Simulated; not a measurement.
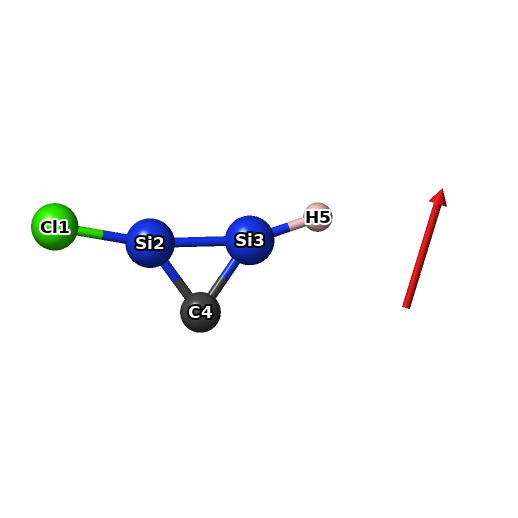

The arrow beside the molecule shows the direction of the dipole moment, from the negative to the positive end (its length means nothing). Computed geometry: PBE0-D4/def2-TZVP optimisation. No frequency run is at hand to confirm it as a minimum. Level of theory: RKS PBE0-D4/def2-TZVP.

> Estimate the dipole moment.

3.28 D; it points from the side of C4 to the side of H5 (the outermost atoms at the two ends).

Run time: the PBE0-D4/def2-TZVP run behind this (5 atoms in its input) needed 29 s of wall time on 2 threads of Arm Neoverse V1. The host was shared, so the time is rough. The program was a development build.
